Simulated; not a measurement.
Mo (Im-3m, No. 229): the input geometry of an electronic-structure calculation (not necessarily at equilibrium).

Space group Im-3m (No. 229). a = 3.161 Å, b = 3.161 Å, c = 3.161 Å, α = 90.00°, β = 90.00°, γ = 90.00°
| atom | site | symmetry | x | y | z |
| --- | --- | --- | --- | --- | --- |
| Mo | 2a | m-3m | 0.0000 | 0.0000 | 0.0000 |

Q: What will a dark-field STEM-like image along [111] show? Simulated incoherent Z contrast: every atom adds Z^1.8 spread by a probe of 1.30 Å full width; channelling and multiple scattering are left out. The probe carries 15 % of its weight in a tail 2.5 times as wide.

A: The columns repeat on a hexagonal net with a repeat of 2.58 Å (plane group p6mm). All columns are alike (Mo). The shortest distance between visible columns is 2.58 Å in projection. Along the beam the structure repeats every 2.74 Å (by the cell; the image doesn't show it).

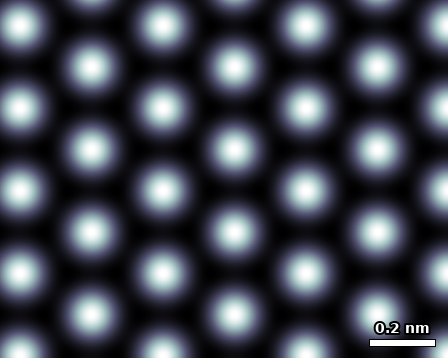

The simulated image.

Time and hardware: a run of the PBE single point with spin-orbit coupling behind this needed 29 s on 4 threads (processor not recorded). The program was a development build.
